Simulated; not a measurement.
Molecular dynamics, with input and output: CH4Cl2FGa (part 1 of 5)

The run: molecular dynamics of CH4Cl2FGa. Method and program: RKS B3LYP/def2-SVP.

It belongs to a series of runs on one base structure; here: dynamics from the highest image of the converged band. Figures and captions count atoms from 1; the log counts them from 0 in places.

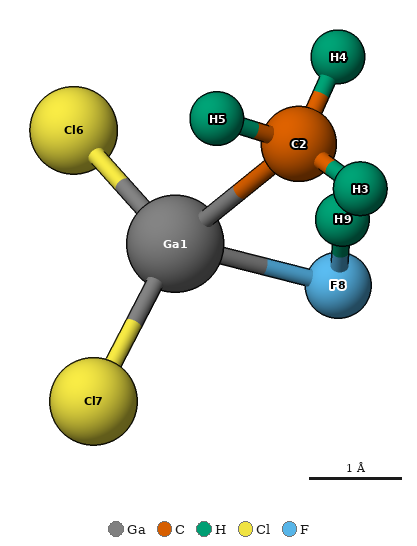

*The structure as given in the input (ball-and-stick view, seen at a tilt; atoms are numbered from 1 in the order of the input). Sticks mark near contacts.*

Bond lengths as drawn: Cl–Ga 2.15 Å, C–Ga 2.14 Å, C–H 1.10 to 1.11 Å, F–Ga 1.98 Å and F–H 1.16 Å.

**Input**
```yaml
crystal:
  periodic: [false, false, false]
  atoms:
    - { symbol: Ga, position_ang: [-0.057436, -0.386203, 0.085515] }
    - { symbol: C, position_ang: [-0.019444, -0.017751, 2.195906] }
    - { symbol: H, position_ang: [-0.890105, -0.186259, 2.849648] }
    - { symbol: H, position_ang: [0.922364, -0.142751, 2.75111] }
    - { symbol: H, position_ang: [-0.072344, 1.056225, 1.934233] }
    - { symbol: Cl, position_ang: [1.824417, -0.042643, -0.893126] }
    - { symbol: Cl, position_ang: [-1.921813, 0.101886, -0.865956] }
    - { symbol: F, position_ang: [-0.129365, -2.201939, 0.864203] }
    - { symbol: H, position_ang: [-0.088573, -1.354866, 1.662967] }
basis:
  gaussian: { orbitals: def2-SVP }
hamiltonian:
  xc: b3lyp
md:
  timestep: 0.5
  n_steps: 200
  ensemble: nve
  temperature: 100.0
  initial_velocities: maxwell_boltzmann
  seed: 9946
```

Launched with:
```bash
dft run input.yaml --threads 4 --pin off --max-ram 5120MiB --backend cpu --events-out ev --progress --plain --runs-dir out
```

**Log**
```
Engine: dft, x86_64-unknown-linux-gnu
Functional definition: B3LYP
  parameter a0 = 0.2
  parameter ax = 0.72
  parameter ac = 0.81
  exchange = (1 - a0 - ax)*slater_x + ax*b88_x + a0*exact_x
  correlation = (1 - ac)*vwn_rpa_c + ac*lyp_c
1187 factors; integrals over basis functions are off by at most 3.3e-4 eV
mean field evaluation 1: about -81223.7318 eV, gradient 5.5e1 eV
mean field evaluation 2: about -81218.9205 eV, gradient 7.4e1 eV
mean field evaluation 4: about -81229.8442 eV, gradient 3.4e0 eV
mean field evaluation 8: about -81229.8755 eV, gradient 5.3e-2 eV
mean field -81229.87551299 eV, -2985.1428655151 hartree, gradient 2.3e-5 eV, S^2 0.000000; 0 other end points of the search recorded, 0 dependent functions left out
the calculation of the forces begins
reference -81229.87576704 eV, -2985.1428748513 hartree; 42, 42 occupied and 74, 74 virtual orbitals, 1187 factors
md step     0: t =     0.00 fs  T =   100.0 K  F+E_penalty+E_count = -81229.87551299 eV  E_kin = 0.090482 eV  conserved = -81229.78503099 eV  (26 SCF iters)
these checks for a lower state are left out or cut short: starts, cluster_reference, orbital_swaps, neighbouring_geometries, increment
1187 factors; integrals over basis functions are off by at most 3.2e-4 eV
mean field evaluation 16: about -81229.8642 eV, gradient 4.9e-1 eV
mean field -81229.87439227 eV, -2985.1428243295 hartree, gradient 9.5e-6 eV, S^2 0.000000; 0 other end points of the search recorded, 0 dependent functions left out
the calculation of the forces begins
reference -81229.87464623 eV, -2985.1428336624 hartree; 42, 42 occupied and 74, 74 virtual orbitals, 1187 factors
md step     1: t =     0.50 fs  T =    98.8 K  F+E_penalty+E_count = -81229.87439227 eV  E_kin = 0.089380 eV  conserved = -81229.78501267 eV  (25 SCF iters)
[... from here on the SCF iterations and repeated set-up lines of each step are left out, up to the last step ...]
md step     2: t =     1.00 fs  T =    95.4 K  F+E_penalty+E_count = -81229.87124577 eV  E_kin = 0.086292 eV  conserved = -81229.78495397 eV  (25 SCF iters)
md step     3: t =     1.50 fs  T =    90.8 K  F+E_penalty+E_count = -81229.86699222 eV  E_kin = 0.082118 eV  conserved = -81229.78487386 eV  (24 SCF iters)
md step     4: t =     2.00 fs  T =    86.3 K  F+E_penalty+E_count = -81229.86288364 eV  E_kin = 0.078085 eV  conserved = -81229.78479908 eV  (24 SCF iters)
md step     5: t =     2.50 fs  T =    83.2 K  F+E_penalty+E_count = -81229.86008100 eV  E_kin = 0.075324 eV  conserved = -81229.78475700 eV  (24 SCF iters)
md step     6: t =     3.00 fs  T =    82.3 K  F+E_penalty+E_count = -81229.85924071 eV  E_kin = 0.074479 eV  conserved = -81229.78476133 eV  (24 SCF iters)
md step     7: t =     3.50 fs  T =    83.4 K  F+E_penalty+E_count = -81229.86030189 eV  E_kin = 0.075495 eV  conserved = -81229.78480682 eV  (24 SCF iters)
md step     8: t =     4.00 fs  T =    85.9 K  F+E_penalty+E_count = -81229.86256515 eV  E_kin = 0.077693 eV  conserved = -81229.78487204 eV  (24 SCF iters)
md step     9: t =     4.50 fs  T =    88.5 K  F+E_penalty+E_count = -81229.86501925 eV  E_kin = 0.080089 eV  conserved = -81229.78493009 eV  (25 SCF iters)
md step    10: t =     5.00 fs  T =    90.4 K  F+E_penalty+E_count = -81229.86675763 eV  E_kin = 0.081798 eV  conserved = -81229.78495973 eV  (25 SCF iters)
md step    11: t =     5.50 fs  T =    91.0 K  F+E_penalty+E_count = -81229.86731140 eV  E_kin = 0.082359 eV  conserved = -81229.78495241 eV  (25 SCF iters)
md step    12: t =     6.00 fs  T =    90.5 K  F+E_penalty+E_count = -81229.86678921 eV  E_kin = 0.081876 eV  conserved = -81229.78491310 eV  (25 SCF iters)
md step    13: t =     6.50 fs  T =    89.5 K  F+E_penalty+E_count = -81229.86580904 eV  E_kin = 0.080953 eV  conserved = -81229.78485631 eV  (31 SCF iters)
md step    14: t =     7.00 fs  T =    88.9 K  F+E_penalty+E_count = -81229.86527617 eV  E_kin = 0.080476 eV  conserved = -81229.78480034 eV  (30 SCF iters)
md step    15: t =     7.50 fs  T =    89.9 K  F+E_penalty+E_count = -81229.86609186 eV  E_kin = 0.081329 eV  conserved = -81229.78476313 eV  (31 SCF iters)
md step    16: t =     8.00 fs  T =    93.0 K  F+E_penalty+E_count = -81229.86887241 eV  E_kin = 0.084115 eV  conserved = -81229.78475754 eV  (31 SCF iters)
md step    17: t =     8.50 fs  T =    98.3 K  F+E_penalty+E_count = -81229.87374844 eV  E_kin = 0.088961 eV  conserved = -81229.78478788 eV  (31 SCF iters)
md step    18: t =     9.00 fs  T =   105.5 K  F+E_penalty+E_count = -81229.88029505 eV  E_kin = 0.095446 eV  conserved = -81229.78484904 eV  (31 SCF iters)
md step    19: t =     9.50 fs  T =   113.5 K  F+E_penalty+E_count = -81229.88761626 eV  E_kin = 0.102690 eV  conserved = -81229.78492655 eV  (27 SCF iters)
md step    20: t =    10.00 fs  T =   121.1 K  F+E_penalty+E_count = -81229.89457956 eV  E_kin = 0.109581 eV  conserved = -81229.78499831 eV  (31 SCF iters)
md step    21: t =    10.50 fs  T =   127.2 K  F+E_penalty+E_count = -81229.90016148 eV  E_kin = 0.115121 eV  conserved = -81229.78504005 eV  (31 SCF iters)
md step    22: t =    11.00 fs  T =   131.3 K  F+E_penalty+E_count = -81229.90382075 eV  E_kin = 0.118788 eV  conserved = -81229.78503266 eV  (31 SCF iters)
md step    23: t =    11.50 fs  T =   133.5 K  F+E_penalty+E_count = -81229.90578306 eV  E_kin = 0.120812 eV  conserved = -81229.78497078 eV  (31 SCF iters)
md step    24: t =    12.00 fs  T =   135.1 K  F+E_penalty+E_count = -81229.90710700 eV  E_kin = 0.122238 eV  conserved = -81229.78486859 eV  (31 SCF iters)
md step    25: t =    12.50 fs  T =   137.8 K  F+E_penalty+E_count = -81229.90944308 eV  E_kin = 0.124683 eV  conserved = -81229.78476016 eV  (31 SCF iters)
md step    26: t =    13.00 fs  T =   143.5 K  F+E_penalty+E_count = -81229.91450077 eV  E_kin = 0.129812 eV  conserved = -81229.78468828 eV  (31 SCF iters)
md step    27: t =    13.50 fs  T =   153.3 K  F+E_penalty+E_count = -81229.92339438 eV  E_kin = 0.138708 eV  conserved = -81229.78468612 eV  (30 SCF iters)
md step    28: t =    14.00 fs  T =   167.3 K  F+E_penalty+E_count = -81229.93614581 eV  E_kin = 0.151385 eV  conserved = -81229.78476045 eV  (30 SCF iters)
md step    29: t =    14.50 fs  T =   184.2 K  F+E_penalty+E_count = -81229.95159389 eV  E_kin = 0.166708 eV  conserved = -81229.78488597 eV  (30 SCF iters)
md step    30: t =    15.00 fs  T =   202.0 K  F+E_penalty+E_count = -81229.96778349 eV  E_kin = 0.182766 eV  conserved = -81229.78501767 eV  (31 SCF iters)
md step    31: t =    15.50 fs  T =   218.3 K  F+E_penalty+E_count = -81229.98266517 eV  E_kin = 0.197556 eV  conserved = -81229.78510925 eV  (31 SCF iters)
md step    32: t =    16.00 fs  T =   231.7 K  F+E_penalty+E_count = -81229.99481031 eV  E_kin = 0.209678 eV  conserved = -81229.78513194 eV  (31 SCF iters)
md step    33: t =    16.50 fs  T =   241.8 K  F+E_penalty+E_count = -81230.00386539 eV  E_kin = 0.218784 eV  conserved = -81229.78508172 eV  (31 SCF iters)
md step    34: t =    17.00 fs  T =   249.4 K  F+E_penalty+E_count = -81230.01062134 eV  E_kin = 0.225644 eV  conserved = -81229.78497708 eV  (31 SCF iters)
md step    35: t =    17.50 fs  T =   256.3 K  F+E_penalty+E_count = -81230.01672864 eV  E_kin = 0.231877 eV  conserved = -81229.78485123 eV  (30 SCF iters)
md step    36: t =    18.00 fs  T =   264.6 K  F+E_penalty+E_count = -81230.02418225 eV  E_kin = 0.239441 eV  conserved = -81229.78474081 eV  (30 SCF iters)
md step    37: t =    18.50 fs  T =   276.4 K  F+E_penalty+E_count = -81230.03473486 eV  E_kin = 0.250056 eV  conserved = -81229.78467935 eV  (27 SCF iters)
md step    38: t =    19.00 fs  T =   292.5 K  F+E_penalty+E_count = -81230.04936954 eV  E_kin = 0.264681 eV  conserved = -81229.78468883 eV  (30 SCF iters)
md step    39: t =    19.50 fs  T =   313.0 K  F+E_penalty+E_count = -81230.06795163 eV  E_kin = 0.283176 eV  conserved = -81229.78477530 eV  (29 SCF iters)
md step    40: t =    20.00 fs  T =   336.2 K  F+E_penalty+E_count = -81230.08914784 eV  E_kin = 0.304225 eV  conserved = -81229.78492319 eV  (29 SCF iters)
md step    41: t =    20.50 fs  T =   359.8 K  F+E_penalty+E_count = -81230.11068680 eV  E_kin = 0.325593 eV  conserved = -81229.78509424 eV  (29 SCF iters)
md step    42: t =    21.00 fs  T =   381.0 K  F+E_penalty+E_count = -81230.12997758 eV  E_kin = 0.344747 eV  conserved = -81229.78523052 eV  (30 SCF iters)
md step    43: t =    21.50 fs  T =   397.6 K  F+E_penalty+E_count = -81230.14500298 eV  E_kin = 0.359730 eV  conserved = -81229.78527328 eV  (29 SCF iters)
md step    44: t =    22.00 fs  T =   408.9 K  F+E_penalty+E_count = -81230.15520928 eV  E_kin = 0.370018 eV  conserved = -81229.78519090 eV  (29 SCF iters)
md step    45: t =    22.50 fs  T =   416.6 K  F+E_penalty+E_count = -81230.16194752 eV  E_kin = 0.376938 eV  conserved = -81229.78500940 eV  (29 SCF iters)
md step    46: t =    23.00 fs  T =   423.5 K  F+E_penalty+E_count = -81230.16803463 eV  E_kin = 0.383218 eV  conserved = -81229.78481651 eV  (29 SCF iters)
md step    47: t =    23.50 fs  T =   432.9 K  F+E_penalty+E_count = -81230.17641540 eV  E_kin = 0.391697 eV  conserved = -81229.78471822 eV  (29 SCF iters)
md step    48: t =    24.00 fs  T =   446.3 K  F+E_penalty+E_count = -81230.18857928 eV  E_kin = 0.403808 eV  conserved = -81229.78477113 eV  (29 SCF iters)
md step    49: t =    24.50 fs  T =   462.8 K  F+E_penalty+E_count = -81230.20372949 eV  E_kin = 0.418786 eV  conserved = -81229.78494370 eV  (29 SCF iters)
md step    50: t =    25.00 fs  T =   479.8 K  F+E_penalty+E_count = -81230.21926026 eV  E_kin = 0.434120 eV  conserved = -81229.78514073 eV  (29 SCF iters)
md step    51: t =    25.50 fs  T =   493.9 K  F+E_penalty+E_count = -81230.23217848 eV  E_kin = 0.446910 eV  conserved = -81229.78526832 eV  (29 SCF iters)
md step    52: t =    26.00 fs  T =   503.1 K  F+E_penalty+E_count = -81230.24053984 eV  E_kin = 0.455259 eV  conserved = -81229.78528049 eV  (29 SCF iters)
md step    53: t =    26.50 fs  T =   507.3 K  F+E_penalty+E_count = -81230.24417743 eV  E_kin = 0.458990 eV  conserved = -81229.78518740 eV  (29 SCF iters)
md step    54: t =    27.00 fs  T =   507.9 K  F+E_penalty+E_count = -81230.24456782 eV  E_kin = 0.459532 eV  conserved = -81229.78503605 eV  (29 SCF iters)
md step    55: t =    27.50 fs  T =   507.5 K  F+E_penalty+E_count = -81230.24410541 eV  E_kin = 0.459220 eV  conserved = -81229.78488580 eV  (29 SCF iters)
md step    56: t =    28.00 fs  T =   508.8 K  F+E_penalty+E_count = -81230.24516666 eV  E_kin = 0.460378 eV  conserved = -81229.78478905 eV  (27 SCF iters)
md step    57: t =    28.50 fs  T =   513.4 K  F+E_penalty+E_count = -81230.24927727 eV  E_kin = 0.464499 eV  conserved = -81229.78477816 eV  (29 SCF iters)
md step    58: t =    29.00 fs  T =   521.4 K  F+E_penalty+E_count = -81230.25660052 eV  E_kin = 0.471743 eV  conserved = -81229.78485744 eV  (29 SCF iters)
md step    59: t =    29.50 fs  T =   531.5 K  F+E_penalty+E_count = -81230.26589330 eV  E_kin = 0.480897 eV  conserved = -81229.78499583 eV  (29 SCF iters)
md step    60: t =    30.00 fs  T =   541.4 K  F+E_penalty+E_count = -81230.27501524 eV  E_kin = 0.489884 eV  conserved = -81229.78513120 eV  (29 SCF iters)
md step    61: t =    30.50 fs  T =   549.0 K  F+E_penalty+E_count = -81230.28191091 eV  E_kin = 0.496720 eV  conserved = -81229.78519113 eV  (28 SCF iters)
md step    62: t =    31.00 fs  T =   553.2 K  F+E_penalty+E_count = -81230.28571132 eV  E_kin = 0.500576 eV  conserved = -81229.78513485 eV  (28 SCF iters)
md step    63: t =    31.50 fs  T =   555.2 K  F+E_penalty+E_count = -81230.28731493 eV  E_kin = 0.502321 eV  conserved = -81229.78499401 eV  (28 SCF iters)
md step    64: t =    32.00 fs  T =   557.0 K  F+E_penalty+E_count = -81230.28887459 eV  E_kin = 0.504008 eV  conserved = -81229.78486665 eV  (28 SCF iters)
md step    65: t =    32.50 fs  T =   560.9 K  F+E_penalty+E_count = -81230.29231837 eV  E_kin = 0.507471 eV  conserved = -81229.78484754 eV  (29 SCF iters)
md step    66: t =    33.00 fs  T =   567.0 K  F+E_penalty+E_count = -81230.29795566 eV  E_kin = 0.513011 eV  conserved = -81229.78494501 eV  (28 SCF iters)
md step    67: t =    33.50 fs  T =   573.9 K  F+E_penalty+E_count = -81230.30435023 eV  E_kin = 0.519275 eV  conserved = -81229.78507492 eV  (28 SCF iters)
md step    68: t =    34.00 fs  T =   579.6 K  F+E_penalty+E_count = -81230.30954969 eV  E_kin = 0.524412 eV  conserved = -81229.78513816 eV  (28 SCF iters)
md step    69: t =    34.50 fs  T =   583.0 K  F+E_penalty+E_count = -81230.31256605 eV  E_kin = 0.527468 eV  conserved = -81229.78509757 eV  (29 SCF iters)
md step    70: t =    35.00 fs  T =   584.6 K  F+E_penalty+E_count = -81230.31397374 eV  E_kin = 0.528986 eV  conserved = -81229.78498796 eV  (29 SCF iters)
md step    71: t =    35.50 fs  T =   586.4 K  F+E_penalty+E_count = -81230.31542587 eV  E_kin = 0.530551 eV  conserved = -81229.78487468 eV  (29 SCF iters)
md step    72: t =    36.00 fs  T =   590.0 K  F+E_penalty+E_count = -81230.31866732 eV  E_kin = 0.533856 eV  conserved = -81229.78481156 eV  (29 SCF iters)
md step    73: t =    36.50 fs  T =   596.7 K  F+E_penalty+E_count = -81230.32468547 eV  E_kin = 0.539863 eV  conserved = -81229.78482268 eV  (29 SCF iters)
md step    74: t =    37.00 fs  T =   606.1 K  F+E_penalty+E_count = -81230.33329683 eV  E_kin = 0.548390 eV  conserved = -81229.78490635 eV  (29 SCF iters)
md step    75: t =    37.50 fs  T =   616.8 K  F+E_penalty+E_count = -81230.34316443 eV  E_kin = 0.558125 eV  conserved = -81229.78503934 eV  (27 SCF iters)
md step    76: t =    38.00 fs  T =   626.7 K  F+E_penalty+E_count = -81230.35218720 eV  E_kin = 0.567010 eV  conserved = -81229.78517685 eV  (28 SCF iters)
md step    77: t =    38.50 fs  T =   633.3 K  F+E_penalty+E_count = -81230.35824295 eV  E_kin = 0.572988 eV  conserved = -81229.78525494 eV  (28 SCF iters)
md step    78: t =    39.00 fs  T =   635.5 K  F+E_penalty+E_count = -81230.36020675 eV  E_kin = 0.574996 eV  conserved = -81229.78521081 eV  (28 SCF iters)
md step    79: t =    39.50 fs  T =   634.2 K  F+E_penalty+E_count = -81230.35888951 eV  E_kin = 0.573861 eV  conserved = -81229.78502828 eV  (28 SCF iters)
md step    80: t =    40.00 fs  T =   632.6 K  F+E_penalty+E_count = -81230.35720645 eV  E_kin = 0.572426 eV  conserved = -81229.78478086 eV  (28 SCF iters)
md step    81: t =    40.50 fs  T =   634.8 K  F+E_penalty+E_count = -81230.35898137 eV  E_kin = 0.574364 eV  conserved = -81229.78461693 eV  (28 SCF iters)
md step    82: t =    41.00 fs  T =   643.3 K  F+E_penalty+E_count = -81230.36669314 eV  E_kin = 0.582033 eV  conserved = -81229.78466012 eV  (28 SCF iters)
md step    83: t =    41.50 fs  T =   657.3 K  F+E_penalty+E_count = -81230.37965156 eV  E_kin = 0.594750 eV  conserved = -81229.78490147 eV  (28 SCF iters)
md step    84: t =    42.00 fs  T =   673.0 K  F+E_penalty+E_count = -81230.39414620 eV  E_kin = 0.608947 eV  conserved = -81229.78519873 eV  (28 SCF iters)
md step    85: t =    42.50 fs  T =   685.4 K  F+E_penalty+E_count = -81230.40557405 eV  E_kin = 0.620189 eV  conserved = -81229.78538534 eV  (28 SCF iters)
md step    86: t =    43.00 fs  T =   691.4 K  F+E_penalty+E_count = -81230.41096712 eV  E_kin = 0.625587 eV  conserved = -81229.78538013 eV  (28 SCF iters)
md step    87: t =    43.50 fs  T =   690.8 K  F+E_penalty+E_count = -81230.41029934 eV  E_kin = 0.625090 eV  conserved = -81229.78520921 eV  (28 SCF iters)
md step    88: t =    44.00 fs  T =   686.5 K  F+E_penalty+E_count = -81230.40614185 eV  E_kin = 0.621175 eV  conserved = -81229.78496659 eV  (28 SCF iters)
md step    89: t =    44.50 fs  T =   682.4 K  F+E_penalty+E_count = -81230.40222790 eV  E_kin = 0.617467 eV  conserved = -81229.78476048 eV  (28 SCF iters)
md step    90: t =    45.00 fs  T =   682.0 K  F+E_penalty+E_count = -81230.40175216 eV  E_kin = 0.617077 eV  conserved = -81229.78467476 eV  (28 SCF iters)
md step    91: t =    45.50 fs  T =   686.6 K  F+E_penalty+E_count = -81230.40603965 eV  E_kin = 0.621294 eV  conserved = -81229.78474534 eV  (28 SCF iters)
md step    92: t =    46.00 fs  T =   695.2 K  F+E_penalty+E_count = -81230.41398443 eV  E_kin = 0.629037 eV  conserved = -81229.78494738 eV  (28 SCF iters)
md step    93: t =    46.50 fs  T =   704.3 K  F+E_penalty+E_count = -81230.42246064 eV  E_kin = 0.637264 eV  conserved = -81229.78519660 eV  (28 SCF iters)
md step    94: t =    47.00 fs  T =   709.9 K  F+E_penalty+E_count = -81230.42766329 eV  E_kin = 0.642290 eV  conserved = -81229.78537327 eV  (28 SCF iters)
md step    95: t =    47.50 fs  T =   709.1 K  F+E_penalty+E_count = -81230.42696826 eV  E_kin = 0.641594 eV  conserved = -81229.78537472 eV  (29 SCF iters)
md step    96: t =    48.00 fs  T =   702.1 K  F+E_penalty+E_count = -81230.42046922 eV  E_kin = 0.635285 eV  conserved = -81229.78518451 eV  (28 SCF iters)
md step    97: t =    48.50 fs  T =   692.1 K  F+E_penalty+E_count = -81230.41115577 eV  E_kin = 0.626246 eV  conserved = -81229.78490959 eV  (28 SCF iters)
md step    98: t =    49.00 fs  T =   683.6 K  F+E_penalty+E_count = -81230.40324801 eV  E_kin = 0.618523 eV  conserved = -81229.78472548 eV  (27 SCF iters)
md step    99: t =    49.50 fs  T =   679.5 K  F+E_penalty+E_count = -81230.39956457 eV  E_kin = 0.614821 eV  conserved = -81229.78474331 eV  (27 SCF iters)
md step   100: t =    50.00 fs  T =   679.6 K  F+E_penalty+E_count = -81230.39986895 eV  E_kin = 0.614948 eV  conserved = -81229.78492088 eV  (28 SCF iters)
md step   101: t =    50.50 fs  T =   681.2 K  F+E_penalty+E_count = -81230.40147521 eV  E_kin = 0.616364 eV  conserved = -81229.78511170 eV  (27 SCF iters)
md step   102: t =    51.00 fs  T =   681.0 K  F+E_penalty+E_count = -81230.40141888 eV  E_kin = 0.616226 eV  conserved = -81229.78519239 eV  (28 SCF iters)
md step   103: t =    51.50 fs  T =   677.7 K  F+E_penalty+E_count = -81230.39834937 eV  E_kin = 0.613210 eV  conserved = -81229.78513921 eV  (28 SCF iters)
md step   104: t =    52.00 fs  T =   671.9 K  F+E_penalty+E_count = -81230.39297520 eV  E_kin = 0.607966 eV  conserved = -81229.78500942 eV  (28 SCF iters)
md step   105: t =    52.50 fs  T =   665.7 K  F+E_penalty+E_count = -81230.38724485 eV  E_kin = 0.602361 eV  conserved = -81229.78488378 eV  (29 SCF iters)
md step   106: t =    53.00 fs  T =   661.2 K  F+E_penalty+E_count = -81230.38310340 eV  E_kin = 0.598281 eV  conserved = -81229.78482254 eV  (24 SCF iters)
md step   107: t =    53.50 fs  T =   659.4 K  F+E_penalty+E_count = -81230.38152401 eV  E_kin = 0.596675 eV  conserved = -81229.78484926 eV  (24 SCF iters)
md step   108: t =    54.00 fs  T =   660.0 K  F+E_penalty+E_count = -81230.38210964 eV  E_kin = 0.597158 eV  conserved = -81229.78495120 eV  (24 SCF iters)
md step   109: t =    54.50 fs  T =   661.1 K  F+E_penalty+E_count = -81230.38328924 eV  E_kin = 0.598205 eV  conserved = -81229.78508449 eV  (29 SCF iters)
md step   110: t =    55.00 fs  T =   660.7 K  F+E_penalty+E_count = -81230.38302961 eV  E_kin = 0.597847 eV  conserved = -81229.78518227 eV  (29 SCF iters)
```

Cost: the B3LYP/def2-SVP dynamics run behind this (9 atoms in its input) took 5.1 min on 4 threads of Intel Xeon Platinum 8488C (Sapphire Rapids), with a peak memory of 0.32 GiB. The host was shared, and the program was a development build.
